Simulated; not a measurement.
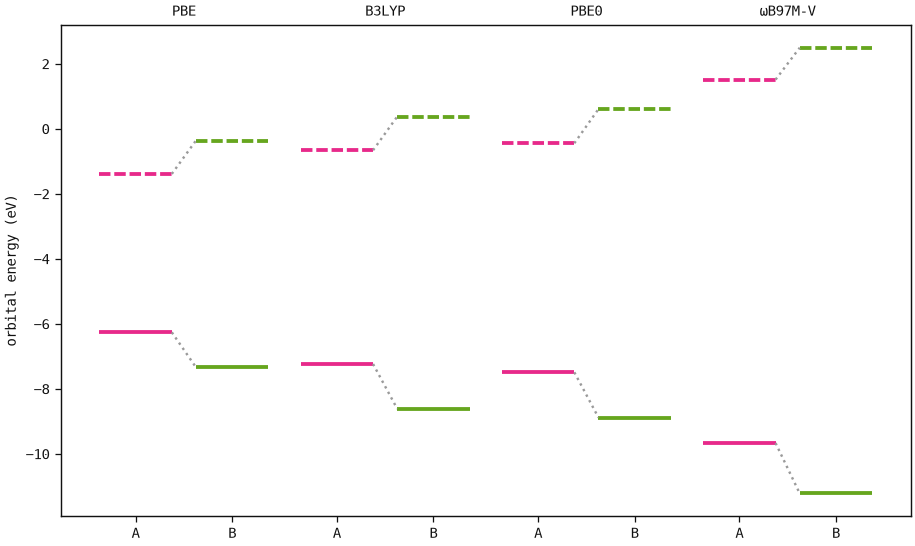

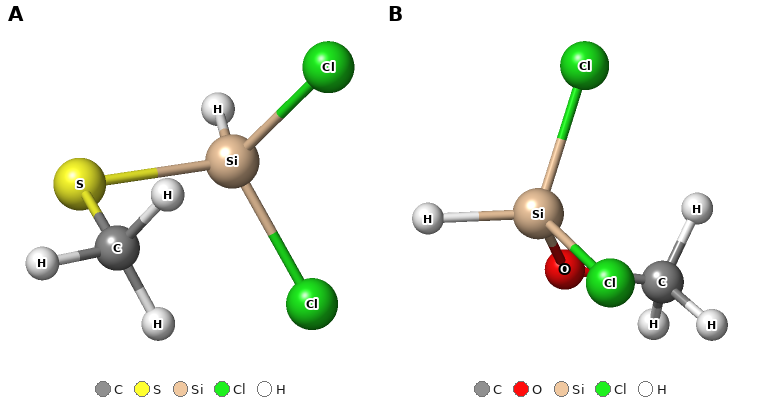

One change: A, CH₄Cl₂SSi (SMILES CS[SiH](Cl)Cl), becomes B, CH₄Cl₂OSi (SMILES CO[SiH](Cl)Cl). CH₃S (bound through S) on Si is replaced by CH₃O (bound through O). HOMO (solid) and LUMO (dashed) computed in def2-TZVPP at PBE0-D4/def2-TZVP geometries, both minima by their frequencies, gas phase. Empty levels above zero depend strongly on the basis.

**What does the change do to HOMO and LUMO?**

PBE: the HOMO falls by 1.08 eV, the LUMO rises by 1.03 eV, and the separation goes from 4.87 to 6.98 eV. B3LYP: the HOMO falls by 1.38 eV, the LUMO rises by 1.04 eV, and the separation goes from 6.58 to 8.99 eV. PBE0: the HOMO falls by 1.39 eV, the LUMO rises by 1.05 eV, and the separation goes from 7.05 to 9.49 eV. ωB97M-V: the HOMO falls by 1.55 eV, the LUMO rises by 0.98 eV, and the separation goes from 11.18 to 13.71 eV.

**Do the functionals agree on the effect?**

They agree on the direction for both levels; the HOMO shift lies between −1.55 and −1.08 eV and the LUMO shift between 0.98 and 1.05 eV, while the separations themselves differ by up to 6.7 eV between functionals.

Known limits of this run: one conformer of each flexible molecule.
